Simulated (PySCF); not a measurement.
**GeH4O···NH3 (SMILES [OH][GeH3].N): density, localisation and related maps**

```json
{"atom": "O", "x (Å)": "1.1971", "y (Å)": "1.1378", "z (Å)": "-0.2797"}
{"atom": "Ge", "x (Å)": "-0.1940", "y (Å)": "0.0640", "z (Å)": "-0.0139"}
{"atom": "H", "x (Å)": "2.0315", "y (Å)": "0.6461", "z (Å)": "-0.4400"}
{"atom": "H", "x (Å)": "-0.0288", "y (Å)": "-0.7254", "z (Å)": "1.3036"}
{"atom": "H", "x (Å)": "-1.4205", "y (Å)": "0.9829", "z (Å)": "0.0608"}
{"atom": "H", "x (Å)": "-0.3335", "y (Å)": "-0.9371", "z (Å)": "-1.1824"}
{"atom": "N", "x (Å)": "3.6430", "y (Å)": "-0.2240", "z (Å)": "-0.7595"}
{"atom": "H", "x (Å)": "4.1957", "y (Å)": "-0.2892", "z (Å)": "0.0909"}
{"atom": "H", "x (Å)": "3.5955", "y (Å)": "-1.1548", "z (Å)": "-1.1646"}
{"atom": "H", "x (Å)": "4.1577", "y (Å)": "0.3632", "z (Å)": "-1.4104"}
```

Geometry: PBE0-D3(BJ)/def2-SVPD.

These are results of wB97M-D3(BJ)/def2-TZVPD, SCF density, gas phase (PySCF 2.14.0), not measurements.

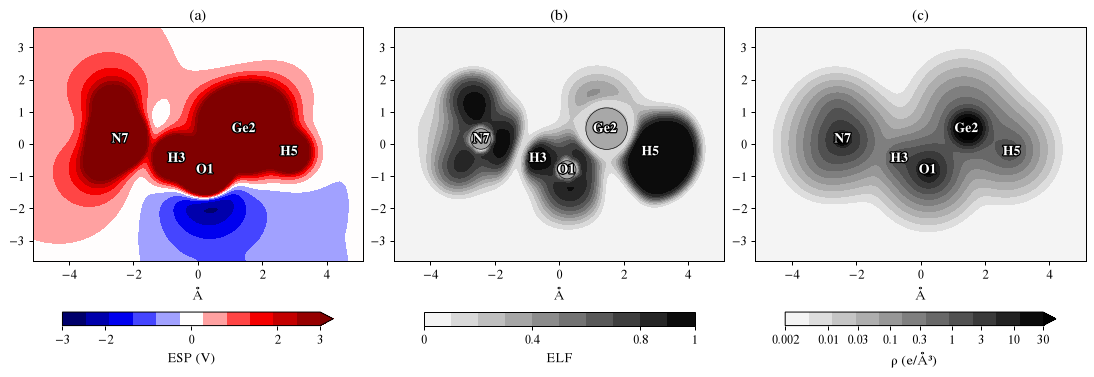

Figure 1. (a) electrostatic potential; (b) electron localisation function; (c) electron density on the plane of atoms Ge2, O1 and H3. Grey discs cover the atomic cores in the ELF map.

**Read the bonding off the picture.**

- The section cuts through O, Ge, H and N sites.
- N7···H3 (1.86 Å): the density falls to about 0.24 e/Å³ on the way; the ELF dips to about 0.15 between them; by its geometry a hydrogen bond between the two molecules, with no shared pair.
- Ge–O (1.78 Å): ρ at the midpoint is about 1 e/Å³; the ELF peaks at about 0.85 in the valence shell of O, 0.6 Å from its nucleus, and is about 0.35 at the midpoint.
- O–H (0.98 Å): ρ is about 3.7 e/Å³ halfway; the ELF climbs to about 1 towards the hydrogen, as it does in any bond to H (a covalent bond by its length).
- Ge–H (1.53 Å): the density is about 1.1 e/Å³ at the midpoint; the ELF climbs to about 1 towards the hydrogen.
- The ELF also peaks beside O1, away from the bonds: lone-pair regions.
- Outside the dense part of the complex the potential is most negative (−2.5 V) near O1.

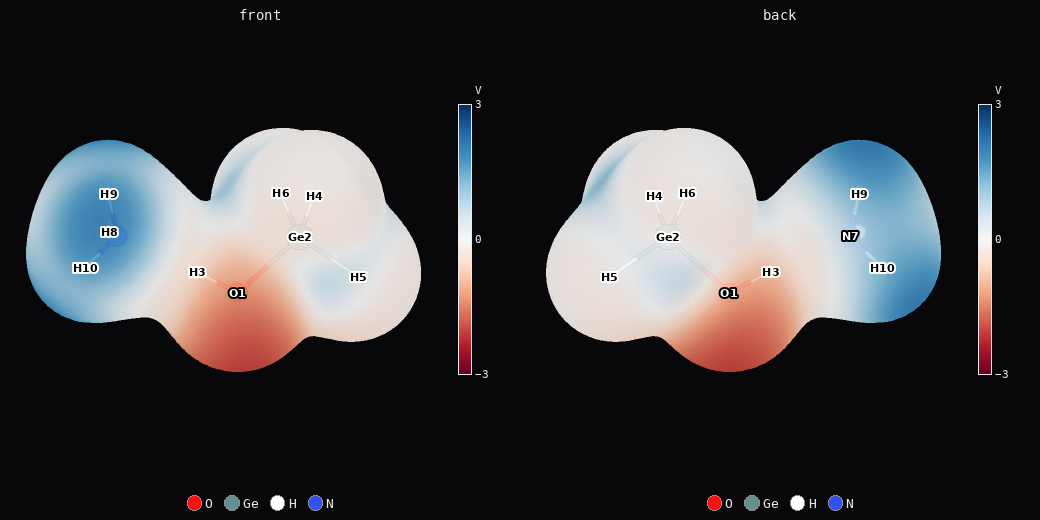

Figure 2. The molecular electrostatic potential painted on the density surface at 0.002 e/bohr³, seen from the front and from behind; red is negative and blue positive.

**Where is the surface potential most negative and most positive?**

The most negative region (about −2.0 V, or −46 kcal/mol for a unit charge) lies over O1, the most positive (about +2.0 V, or +46 kcal/mol for a unit charge) over H8, H9 and H10. O1 is a likely acceptor of a hydrogen bond.

Timing: the PySCF run behind this (10 atoms in its input) needed 26 s of wall time on one thread of AMD EPYC 9R45, with a peak memory of 0.66 GiB. The host was shared with other jobs.
